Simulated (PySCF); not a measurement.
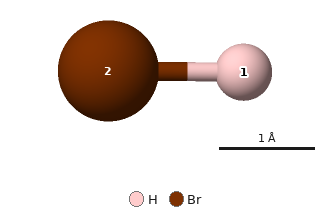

The starting structure (ball-and-stick view, seen on its broad side; atoms are numbered from 1 in the order of the input).

## Geometry relaxation, with input and output: HBr

- system: HBr
- method: RKS PBE0-D4/def2-TZVP, density fitting (PySCF 2.14.0)

Input:
```python
import json, numpy as np
from pyscf import gto, scf, dft, mp, cc
EV, BOHR = 27.211386245988, 0.529177210903
mol = gto.M(atom="""
H 0.669188 2.238036 0.012020
Br 0.681477 3.074562 1.168042
""", basis="def2-tzvp", charge=0, spin=0, max_memory=8670, verbose=0)
def mean_field(mol, dm=None):
    mf = dft.RKS(mol, xc="pbe0").density_fit()
    mf.conv_tol = 1e-9; mf.grids.level = 4
    mf.kernel(dm0=dm)
    if not mf.converged: mf = mf.newton().run(mf.mo_coeff, mf.mo_occ)
    assert mf.converged
    return mf
def d4(mol):
    from pyscf.dispersion.dftd4 import DFTD4Dispersion
    real = gto.M(atom=[(mol.atom_pure_symbol(i), mol.atom_coord(i)) for i in range(2)], unit='B', charge=mol.charge, spin=None, basis='def2-svp', verbose=0)
    r = DFTD4Dispersion(real, xc="pbe0", atm=True).get_dispersion(grad=True); return r["energy"], r["gradient"]
def energy_and_gradient(mol, dm=None):
    mf = mean_field(mol, dm); e, g = d4(mol)
    return mf, (mf.e_tot + e) * EV, (mf.nuc_grad_method().kernel()[:2] + g) * EV / BOHR
out = {}
# rational-function steps on a BFGS-updated Hessian; the first Hessian (eV/A^2) comes from GFN2-xTB
H = np.load("h0.npy"); x = mol.atom_coords(unit="A").ravel(); dm = old = None; trust = 0.2; steps = []
for it in range(90):
    mol.set_geom_(x.reshape(-1, 3), unit="A"); mf, e, g = energy_and_gradient(mol, dm); g = g.ravel(); dm = mf.make_rdm1()
    print(f"relax step {it + 1}: E = {e:.6f} eV, largest force component {abs(g).max():.4f} eV/A", flush=True); steps.append([e, x.reshape(-1, 3).tolist(), (-g).reshape(-1, 3).tolist()])
    if abs(g).max() < 0.008: out['converged'] = True; break
    if old is not None:
        s, z = x - old[0], g - old[1]
        if s @ z > 1e-8: H = H + np.outer(z, z) / (s @ z) - np.outer(H @ s, H @ s) / (s @ H @ s)
        trust = max(0.03, trust / 2) if e > old[2] + 1e-4 else min(0.35, trust * 1.3)
    w, V = np.linalg.eigh(H); w = np.maximum(abs(w), 0.08); f = V.T @ g; M = np.diag(np.append(w, 0.0)); M[-1, :-1] = M[:-1, -1] = f
    dx = V @ (-f / (w - np.linalg.eigvalsh(M)[0])); big = np.linalg.norm(dx.reshape(-1, 3), axis=1).max(); dx *= min(1, trust / big)
    old = (x, g, e); x = x + dx
out.update(energy=e, forces=steps[-1][2], positions=steps[-1][1], steps=steps)
out['s2'] = mf.spin_square()[0]; out['nelec'] = mol.nelec
print(f"Total energy {out['energy']:.6f} eV, <S^2> {out['s2']:.4f}")
json.dump(out, open("out.json", "w"), default=float)
```

Launch command:
```bash
OMP_NUM_THREADS=4 python run.py
```

The program's output:
```
relax step 1: E = -70054.579019 eV, largest force component 0.1336 eV/A
relax step 2: E = -70054.579403 eV, largest force component 0.0719 eV/A
relax step 3: E = -70054.579553 eV, largest force component 0.0012 eV/A
```

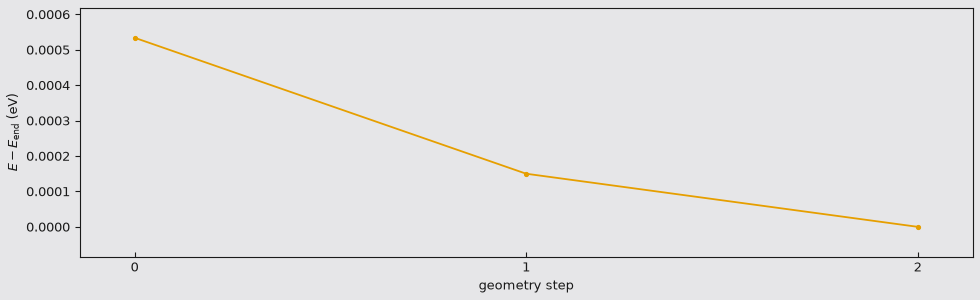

Progress of the relaxation, step by step (the first geometry is step 0 here and step 1 in the log). After 2 geometry steps the energy has fallen by 0.001 eV. The largest force component goes from 0.13 to 0.0012 eV/Å. The atoms keep their places after the best rigid fit (all moves are under 0.005 Å). Distances before and after: H1–Br2 1.427 → 1.421 Å. (Atoms are counted from 1 in the order of the input.)

```
Total energy -70054.579553 eV, <S^2> 0.0000
```

Trajectory as extended XYZ (Å, eV, eV/Å), 3 frames, from step=1 to step=3:
```
2
Properties=species:S:1:pos:R:3:forces:R:3 step=1 energy=-70054.57902
H     0.6692    2.2380    0.0120    0.0014   0.0967   0.1336
Br    0.6815    3.0746    1.1680   -0.0014  -0.0967  -0.1336
2
Properties=species:S:1:pos:R:3:forces:R:3 step=2 energy=-70054.57940
H     0.6693    2.2411    0.0163   -0.0008  -0.0520  -0.0718
Br    0.6816    3.0718    1.1644    0.0008   0.0520   0.0719
2
Properties=species:S:1:pos:R:3:forces:R:3 step=3 energy=-70054.57955
H     0.6693    2.2401    0.0151    0.0000   0.0009   0.0012
Br    0.6816    3.0729    1.1660    0.0000  -0.0008  -0.0011
```

Key numbers:

```json
{"quantity": "outcome", "value": "converged"}
{"quantity": "total energy", "value": "−70054.5796 eV"}
{"quantity": "largest force (length of the vector) at the end", "value": "0.001 eV/Å"}
{"quantity": "hardware", "value": "4 threads of AMD EPYC, 180 GiB of memory available, shared host"}
{"quantity": "wall time", "value": "5.6 s (CPU time 17 s)"}
{"quantity": "peak memory", "value": "0.42 GiB"}
```
